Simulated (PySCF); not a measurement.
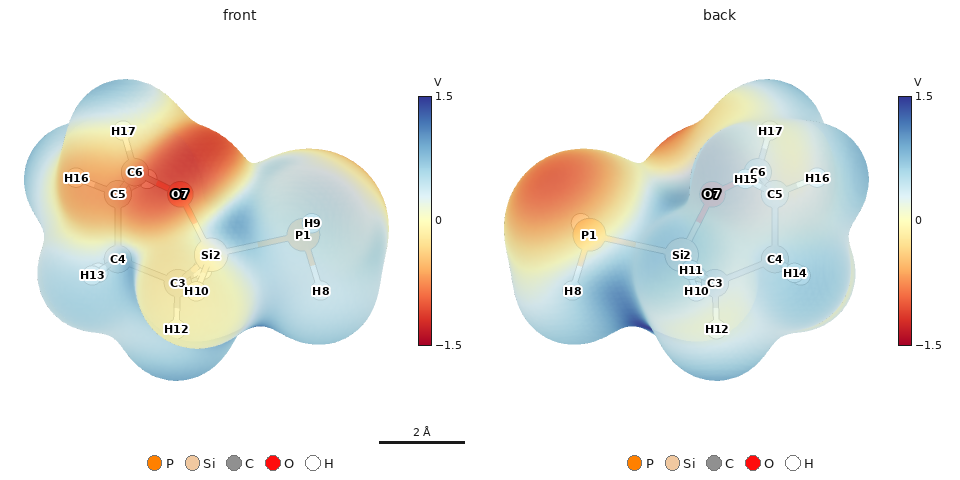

Figure 1: C4H10OPSi (doublet). The molecular electrostatic potential painted on the density surface at 0.002 e/bohr³, seen from the front and from behind; red is negative and blue positive.

Geometry: GFN2-xTB.

Level of theory: UKS B3LYP, pcH-1 on C H O P Si, non-relativistic, mean-field spin-orbit, GIAO in PySCF 2.14.0, density-fitted response routines.

| atom | x (Å) | y (Å) | z (Å) |
| --- | --- | --- | --- |
| P | 2.9862 | 0.1409 | -0.7211 |
| Si | 1.1480 | -0.3332 | 0.4705 |
| C | -0.2104 | -1.1362 | -0.5939 |
| C | -1.5587 | -0.5966 | -0.1235 |
| C | -1.6034 | 0.9351 | -0.1805 |
| C | -0.7000 | 1.5628 | 0.8090 |
| O | 0.5610 | 1.1084 | 0.9659 |
| H | 3.4683 | -1.1539 | -0.6755 |
| H | 3.7227 | 0.5241 | 0.3833 |
| H | 1.3563 | -1.1016 | 1.7078 |
| H | -0.0744 | -0.8918 | -1.6497 |
| H | -0.2051 | -2.2227 | -0.5194 |
| H | -1.7431 | -0.9200 | 0.9028 |
| H | -2.3598 | -0.9993 | -0.7488 |
| H | -1.3232 | 1.2380 | -1.2038 |
| H | -2.6191 | 1.2922 | -0.0011 |
| H | -0.8523 | 2.5658 | 1.1682 |

> Describe the electrostatic potential map.

The most negative region (about −1.2 V) lies over O7, the most positive (about +1.3 V) over Si2. O7 is a likely acceptor of a hydrogen bond.

Time and hardware: the PySCF run behind this (17 atoms in its input) needed 1.7 min of wall time on one thread of Arm Neoverse V1, with a peak memory of 0.98 GiB. The host was shared with other jobs.
